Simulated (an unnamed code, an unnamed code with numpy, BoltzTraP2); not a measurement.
# Sr2SeO (invented, alpha-NaFeO2 type): Seebeck coefficient, 600 K against p-type doping, fitted and tested on a withheld row

System: Sr2SeO (invented, alpha-NaFeO2 type), 1 O, 1 Se and 2 Sr in the cell, space group R-3m. Cell as run: a = 7.026, b = 7.026, c = 7.026 Å, angles 32.8, 32.8, 32.8°, 4 atoms. From the study “Band extrema and thermoelectric coefficients of Sr2SeO (invented, alpha-NaFeO2 type)”.

Method: DFT PBEsol, scalar-relativistic, plane waves, PAW (unnamed code). Settings shared by all rows: cutoff 420 eV. Semilocal functionals usually give gaps that are too small, and light masses that are too light along with them. Spin–orbit coupling is left out, which can shift and split bands of the heavier elements. The structure was built on a prototype and is not known to exist; its stability against other structures was not tested.

Boltzmann transport in rigid bands with a constant relaxation time, without phonon drag. Mean of the diagonal.

The table, with one value held back:

```csv
p-type doping (cm⁻³),"Seebeck coefficient, 600 K (μV/K)"
1.000e17,846.0
1.000e18,647.7
3.000e18,553.1
1.000e19,?
3.000e19,356.2
1.000e20,256.3
3.000e20,171.3
1.000e21,91.6
```

**Question.** What Seebeck coefficient, 600 K should the row at p-type doping = 1.000e19 cm⁻³ hold? Fit a suitable law to the other rows.

**Law.** For a non-degenerate semiconductor the Seebeck coefficient moves by (k/e) ln 10 = 198 μV/K for each decade of carriers, a straight line in log10 n. Only rows with |S| over 200 μV/K (a picked bound, near the onset of degeneracy) and past any maximum of |S| are used. In symbols, S = c0 + c1 log10 n, with Seebeck coefficient, 600 K in μV/K.

**Fit.** Least squares on 5 rows: the means are 18.5908 for log10 n and 531.86 for the value; the sums about the means are Sxx = 5.66383 and Sxy = -1114.58. So c1 = Sxy/Sxx = -196.789 and c0 = 531.86 − c1 × 18.5908 = 4190.32.

```csv
p-type doping (cm⁻³),log10 n,computed,fit,computed − fit
1.000e17,17,846.0,844.91,1.09
1.000e18,18,647.7,648.12,-0.42
3.000e18,18.477,553.1,554.25,-1.15
3.000e19,19.477,356.2,357.46,-1.26
1.000e20,20,256.3,254.54,1.76
```

The slope is -197 μV/K a decade, 99 % of the non-degenerate 198.

**Prediction.** At p-type doping = 1.000e19 cm⁻³, log10 n = 19, so the law predicts 451.33 μV/K. The computed value is 449.8 μV/K, 1.53 below the prediction (0.3 % of it). The row lies between fitted rows, so this is an interpolation. The miss is 1.3 times the rms residual of the fit, 1.21.

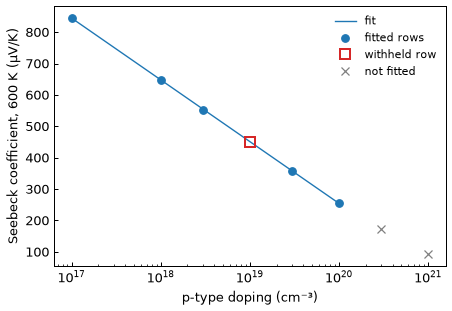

The rows, the fitted law and the withheld row.

Measured cost of this study's runs, whether or not they are used above (unnamed code, PBEsol, Sr2SeO, 4 atoms, cutoff 420 eV), all on 2 threads of Arm Neoverse V2, shared host:

| run | k-mesh | dense mesh | runs | wall time |
| --- | --- | --- | --- | --- |
| SCF | 6×6×6 | – | 1 | 1.9 s |
| cell relaxation | 6×6×6 | – | 1 | 12 s |
| cell relaxation | 9×9×9 | – | 3 | 21 to 26 s each |
| SCF, dense-mesh levels and bands, from a saved state | 9×9×9 | 18×18×18 | 1 | 28 s |
| SCF and states at listed k-points, from a saved state | 9×9×9 | – | 1 | 11 s |

[Launcher and loader lines and one remark on files are left out of these logs.]

[Logs are printed without paths, hosts, clocks, repeated set-up lines and the standing remarks that a program may print on its own settings, such as how far it seeks lower states.]

[Hosts, paths, dates, database ids (printed as entryN), source tags and the programs' standing remarks are cut or masked in the printed files.]
